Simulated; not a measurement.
GaNH$_{2}$F$_{2}$ (charge +1): geometry relaxation

The run: geometry relaxation of GaNH$_{2}$F$_{2}$, charge +1, multiplicity 2. Method and program: r2SCAN/def2-SVP, UKS.

The geometry comes from this level: PBE0-D4/def2-TZVP.

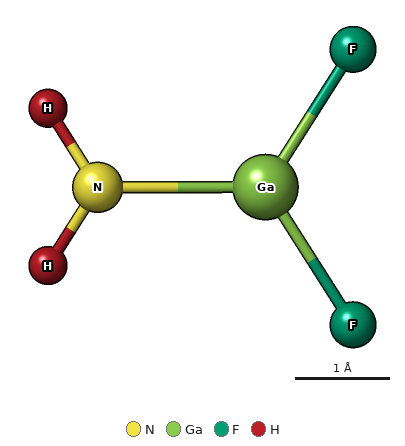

The input geometry (ball-and-stick view, seen on its broad side). Sticks mark near contacts. Bond lengths as drawn: F–Ga 1.74 Å, Ga–N 1.79 Å and H–N 1.01 Å.

The input
```yaml
crystal:
  periodic: [false, false, false]
  atoms:
    - {symbol: "N", position_ang: [-0.297500, 0.963700, -0.172700]}
    - {symbol: Ga, position_ang: [0.284200, -0.715300, 0.042000]}
    - {symbol: F, position_ang: [1.685000, -1.101600, 0.997700]}
    - {symbol: F, position_ang: [-0.455300, -2.067700, -0.763400]}
    - {symbol: H, position_ang: [0.025100, 1.704800, 0.425700]}
    - {symbol: H, position_ang: [-1.199500, 1.152100, -0.575400]}
basis:
  gaussian:
    orbitals: def2-SVP
total_charge: 1
magnetization:
  spin_polarized: true
  initial_magnetization: 1
hamiltonian:
  xc: {name: r2SCAN}
relax: {}
```

Command:
```bash
dft run molecule.yaml --threads 1 --pin off --max-ram 3480MiB --events-out events.jsonl --progress --plain --runs-dir runs
```

Log
```
The last accepted step is kept in runs//last_step.txt (removed where the run ends without a failure and the disk answers)
Functional definition: r2SCAN
  name "r2SCAN"
  parameter k0 = 0.174
  parameter k1 = 0.065
  parameter a1 = 4.9479
  exchange = r2scan_x(k0 = k0, k1 = k1, a1 = a1)
  correlation = r2scan_c
939 factors; their error is unknown
mean field evaluation 1: about -59294.5694 eV, gradient 7.0e1 eV
mean field evaluation 2: about -59158.3047 eV, gradient 1.9e2 eV
mean field evaluation 4: about -59300.5364 eV, gradient 4.3e1 eV
mean field evaluation 8: about -59311.0618 eV, gradient 5.4e-1 eV
mean field evaluation 16: about -59311.0143 eV, gradient 1.5e-3 eV
mean field evaluation 32: about -59309.1422 eV, gradient 7.0e0 eV
mean field -59311.01434700 eV, -2179.6395748026 hartree, gradient 7.4e-5 eV, S^2 0.756080; 4 other end points of the search recorded, 0 dependent functions left out
the calculation of the forces begins
reference -59311.01436149 eV, -2179.6395753353 hartree; 29, 28 occupied and 55, 56 virtual orbitals, 939 factors
relax step   1: F+E_penalty+E_count = -59311.01434700 eV  Δ(F+E_penalty+E_count) = +0.000e0 eV  max|allowed force component| = 4.313e0 eV/Å  Δτ_max = 0.0000 Å  (94 SCF iters, accepted)
these checks for a lower state are left out or cut short: starts, cluster_reference, orbital_swaps, neighbouring_geometries, increment
939 factors; their error is unknown
mean field -59311.34719304 eV, -2179.6518066690 hartree, gradient 3.8e-5 eV, S^2 0.755871; 0 other end points of the search recorded, 0 dependent functions left out
the calculation of the forces begins
reference -59311.34720748 eV, -2179.6518071999 hartree; 29, 28 occupied and 55, 56 virtual orbitals, 939 factors
relax step   2: F+E_penalty+E_count = -59311.34719304 eV  Δ(F+E_penalty+E_count) = -3.328e-1 eV  max|allowed force component| = 2.679e0 eV/Å  Δτ_max = 0.1514 Å  (42 SCF iters, accepted)
these checks for a lower state are left out or cut short: starts, cluster_reference, orbital_swaps, neighbouring_geometries, increment
939 factors; their error is unknown
mean field -59311.36025872 eV, -2179.6522868240 hartree, gradient 1.7e-5 eV, S^2 0.756262; 0 other end points of the search recorded, 0 dependent functions left out
the calculation of the forces begins
reference -59311.36027307 eV, -2179.6522873515 hartree; 29, 28 occupied and 55, 56 virtual orbitals, 939 factors
relax step   3: F+E_penalty+E_count = -59311.36025872 eV  Δ(F+E_penalty+E_count) = -1.307e-2 eV  max|allowed force component| = 3.516e0 eV/Å  Δτ_max = 0.1910 Å  (40 SCF iters, accepted)
these checks for a lower state are left out or cut short: starts, cluster_reference, orbital_swaps, neighbouring_geometries, increment
939 factors; their error is unknown
mean field -59311.47915205 eV, -2179.6566560734 hartree, gradient 1.0e-5 eV, S^2 0.755996; 0 other end points of the search recorded, 0 dependent functions left out
the calculation of the forces begins
reference -59311.47916650 eV, -2179.6566566045 hartree; 29, 28 occupied and 55, 56 virtual orbitals, 939 factors
relax step   4: F+E_penalty+E_count = -59311.47915205 eV  Δ(F+E_penalty+E_count) = -1.189e-1 eV  max|allowed force component| = 1.210e0 eV/Å  Δτ_max = 0.1960 Å  (42 SCF iters, accepted)
these checks for a lower state are left out or cut short: starts, cluster_reference, orbital_swaps, neighbouring_geometries, increment
939 factors; their error is unknown
mean field evaluation 64: about -59311.6645 eV, gradient 1.6e-2 eV
mean field -59311.61663251 eV, -2179.6617083871 hartree, gradient 1.7e-5 eV, S^2 0.755830; 0 other end points of the search recorded, 0 dependent functions left out
the calculation of the forces begins
reference -59311.61664693 eV, -2179.6617089171 hartree; 29, 28 occupied and 55, 56 virtual orbitals, 939 factors
relax step   5: F+E_penalty+E_count = -59311.61663251 eV  Δ(F+E_penalty+E_count) = -1.375e-1 eV  max|allowed force component| = 1.365e-1 eV/Å  Δτ_max = 0.1281 Å  (41 SCF iters, accepted)
these checks for a lower state are left out or cut short: starts, cluster_reference, orbital_swaps, neighbouring_geometries, increment
939 factors; their error is unknown
mean field -59311.62676036 eV, -2179.6620805786 hartree, gradient 1.3e-5 eV, S^2 0.755797; 0 other end points of the search recorded, 0 dependent functions left out
the calculation of the forces begins
reference -59311.62677474 eV, -2179.6620811072 hartree; 29, 28 occupied and 55, 56 virtual orbitals, 939 factors
relax step   6: F+E_penalty+E_count = -59311.62676036 eV  Δ(F+E_penalty+E_count) = -1.013e-2 eV  max|allowed force component| = 2.378e-1 eV/Å  Δτ_max = 0.0430 Å  (36 SCF iters, accepted)
these checks for a lower state are left out or cut short: starts, cluster_reference, orbital_swaps, neighbouring_geometries, increment
939 factors; their error is unknown
mean field -59311.63031886 eV, -2179.6622113510 hartree, gradient 1.3e-5 eV, S^2 0.755789; 0 other end points of the search recorded, 0 dependent functions left out
the calculation of the forces begins
reference -59311.63033323 eV, -2179.6622118793 hartree; 29, 28 occupied and 55, 56 virtual orbitals, 939 factors
relax step   7: F+E_penalty+E_count = -59311.63031886 eV  Δ(F+E_penalty+E_count) = -3.558e-3 eV  max|allowed force component| = 2.127e-2 eV/Å  Δτ_max = 0.0217 Å  (37 SCF iters, accepted)
these checks for a lower state are left out or cut short: starts, cluster_reference, orbital_swaps, neighbouring_geometries, increment
939 factors; their error is unknown
mean field -59311.63043379 eV, -2179.6622155748 hartree, gradient 9.2e-6 eV, S^2 0.755769; 0 other end points of the search recorded, 0 dependent functions left out
the calculation of the forces begins
reference -59311.63044817 eV, -2179.6622161031 hartree; 29, 28 occupied and 55, 56 virtual orbitals, 939 factors
relax step   8: F+E_penalty+E_count = -59311.63043379 eV  Δ(F+E_penalty+E_count) = -1.149e-4 eV  max|allowed force component| = 2.260e-3 eV/Å  Δτ_max = 0.0051 Å  (36 SCF iters, accepted)
939 factors; their error is unknown
mean field evaluation 96: about -59311.2443 eV, gradient 1.0e1 eV
```

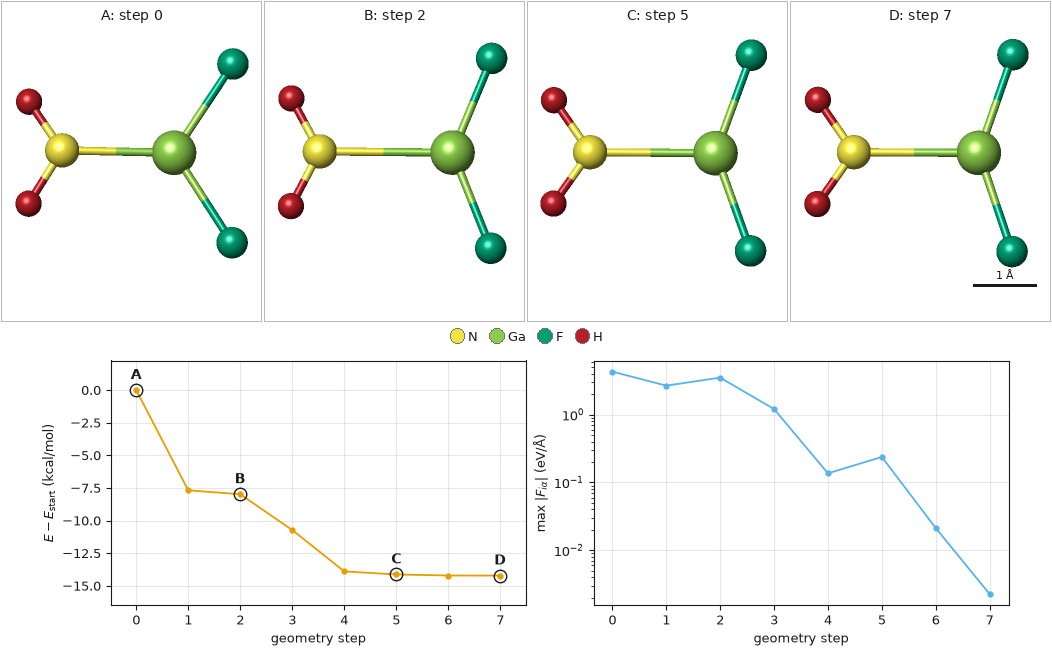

Frames of the relaxation (ball-and-stick view, seen at a tilt) above the curves, on which the letters mark them (the first geometry is step 0 here and step 1 in the log).

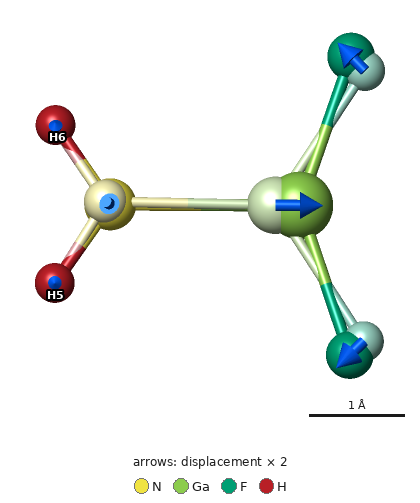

Start (faint) and end (solid) with the displacements as blue arrows, magnified 2 times (ball-and-stick view, seen at a tilt). The two geometries are laid on each other by the best rigid fit. After 7 geometry steps the energy has fallen by 14.2 kcal/mol. Largest force component: 4.3 eV/Å at the start, 0.0023 eV/Å at the end. The atom that moves furthest after the best rigid fit is Ga2 (0.25 Å). Largest moves by element: Ga 0.25 Å, F 0.21 Å, N 0.13 Å, H 0.05 Å. Among the contacts that change: N1–Ga2 1.790 → 1.992 Å, Ga2–F3 1.739 → 1.704 Å, N1–H5 1.006 → 1.034 Å. Among the angles that change: F3–Ga2–F4 115.1° → 143.2°, N1–Ga2–F3 122.4° → 108.4°, Ga2–N1–H5 121.0° → 124.1°. (Atoms are counted from 1 in the order of the input.)

```
mean field -59311.63043379 eV, -2179.6622155748 hartree, gradient 9.6e-6 eV, S^2 0.755769; 1 other end points of the search recorded, 0 dependent functions left out
the calculation of the forces begins
reference -59311.63044817 eV, -2179.6622161031 hartree; 29, 28 occupied and 55, 56 virtual orbitals, 939 factors
Total energy: -59311.63044817 eV, -2179.6622161031 hartree
Atom 0 at    -0.351646     0.900907    -0.071901 Å, force    -0.000890     0.002261    -0.000470 eV/Å
Atom 1 at     0.375960    -0.948474     0.058459 Å, force    -0.000551     0.001222    -0.000106 eV/Å
Atom 2 at     1.751546    -0.915222     1.063515 Å, force     0.001438    -0.000078     0.000957 eV/Å
Atom 3 at    -0.606998    -1.979723    -0.876322 Å, force    -0.000911    -0.001133    -0.000804 eV/Å
Atom 4 at     0.061950     1.721436     0.402046 Å, force     0.001211    -0.000772     0.000993 eV/Å
Atom 5 at    -1.188812     1.157076    -0.621896 Å, force    -0.000297    -0.001500    -0.000571 eV/Å
Dipole moment:    -0.516083     1.311799    -0.092469 e Å
```

Trajectory as extended XYZ (Å, eV, eV/Å), 8 frames, from step=1 to step=8
```
6
Properties=species:S:1:pos:R:3:forces:R:3 step=1 energy=-59311.01435
N    -0.2975    0.9637   -0.1727   -0.6262   1.1381   0.1428
Ga    0.2842   -0.7153    0.0420    1.8123  -4.3132   0.1656
F     1.6850   -1.1016    0.9977   -0.5912   0.6171  -0.2365
F    -0.4553   -2.0677   -0.7634   -0.0525   0.8585   0.2067
H     0.0251    1.7048    0.4257    0.4920   1.1931   0.4842
H    -1.1995    1.1521   -0.5754   -1.0344   0.5065  -0.7628
6
Properties=species:S:1:pos:R:3:forces:R:3 step=2 energy=-59311.34719
N    -0.3718    0.9406   -0.0690   -0.3919   1.4568  -0.3251
Ga    0.3878   -0.7733   -0.0519    0.6471  -2.6791   0.6844
F     1.6918   -1.0989    1.0449   -0.4223   0.5717  -0.5276
F    -0.4986   -2.0873   -0.7572    0.2138   0.8585  -0.0041
H     0.0498    1.7635    0.4115   -0.2153  -0.1906  -0.0707
H    -1.2170    1.1914   -0.6244    0.1687  -0.0173   0.2431
6
Properties=species:S:1:pos:R:3:forces:R:3 step=3 energy=-59311.36026
N    -0.3717    1.0298   -0.1182    1.3979  -3.5162   0.2428
Ga    0.3870   -0.9404    0.0405   -0.4534   1.2987  -0.1581
F     1.7310   -1.0052    1.0421    0.7583   0.1684   0.5891
F    -0.5461   -2.0325   -0.8255   -0.6469  -0.4662  -0.5638
H     0.0648    1.7331    0.4392    0.1906   1.5799   0.5371
H    -1.2231    1.1513   -0.6242   -1.2465   0.9355  -0.6471
6
Properties=species:S:1:pos:R:3:forces:R:3 step=4 energy=-59311.47915
N    -0.4463    0.9251    0.0298    0.3090   1.2099  -0.9819
Ga    0.3287   -0.9039    0.0917    0.0301  -0.3360   0.1234
F     1.7615   -1.0195    1.0092   -0.0106   0.2352   0.0682
F    -0.5103   -2.0448   -0.8593   -0.1639   0.1736  -0.0552
H     0.1000    1.7813    0.3698   -0.8665  -1.0082  -0.2171
H    -1.1916    1.1977   -0.6873    0.7019  -0.2745   1.0626
6
Properties=species:S:1:pos:R:3:forces:R:3 step=5 energy=-59311.61663
N    -0.3653    0.9270   -0.0695    0.0676  -0.1359  -0.0101
Ga    0.3629   -0.9236    0.0609    0.0471  -0.1045   0.0018
F     1.7505   -0.9812    1.0465    0.0278   0.1365   0.0566
F    -0.5597   -2.0235   -0.8552   -0.1173   0.0708  -0.0627
H     0.0502    1.7500    0.3943    0.0591   0.0489   0.0660
H    -1.1965    1.1872   -0.6231   -0.0844  -0.0157  -0.0516
6
Properties=species:S:1:pos:R:3:forces:R:3 step=6 energy=-59311.62676
N    -0.3581    0.9128   -0.0704    0.0688  -0.2378   0.0248
Ga    0.3651   -0.9472    0.0711    0.0330   0.0308  -0.0517
F     1.7574   -0.9396    1.0548   -0.0433   0.0451   0.0098
F    -0.5873   -1.9974   -0.8754   -0.0294   0.0502   0.0213
H     0.0543    1.7342    0.3941    0.1055   0.1145   0.0971
H    -1.1894    1.1731   -0.6204   -0.1346  -0.0029  -0.1012
6
Properties=species:S:1:pos:R:3:forces:R:3 step=7 energy=-59311.63032
N    -0.3528    0.9036   -0.0719    0.0044  -0.0115  -0.0003
Ga    0.3759   -0.9486    0.0587   -0.0081   0.0213  -0.0023
F     1.7521   -0.9203    1.0630   -0.0009   0.0089   0.0016
F    -0.6039   -1.9835   -0.8754   -0.0056   0.0067  -0.0020
H     0.0613    1.7248    0.4014   -0.0056  -0.0172  -0.0070
H    -1.1906    1.1600   -0.6219    0.0158  -0.0082   0.0100
6
Properties=species:S:1:pos:R:3:forces:R:3 step=8 energy=-59311.63043
N    -0.3516    0.9009   -0.0719   -0.0009   0.0023  -0.0005
Ga    0.3760   -0.9485    0.0585   -0.0006   0.0012  -0.0001
F     1.7515   -0.9152    1.0635    0.0014  -0.0001   0.0010
F    -0.6070   -1.9797   -0.8763   -0.0009  -0.0011  -0.0008
H     0.0619    1.7214    0.4020    0.0012  -0.0008   0.0010
H    -1.1888    1.1571   -0.6219   -0.0003  -0.0015  -0.0006
```

Key numbers

| quantity | value |
| --- | --- |
| outcome | converged |
| total energy | −2179.662216 hartree |
| basis functions | 84 |
| largest force | 0.002 eV/Å |
| ⟨S²⟩ | 0.756 |
| SCF solution under orbital rotations | stable |
| hardware | 1 thread of Arm Neoverse V2, 24 GiB of memory available, shared host |
| wall time | 89 s |
| peak memory | 0.19 GiB |
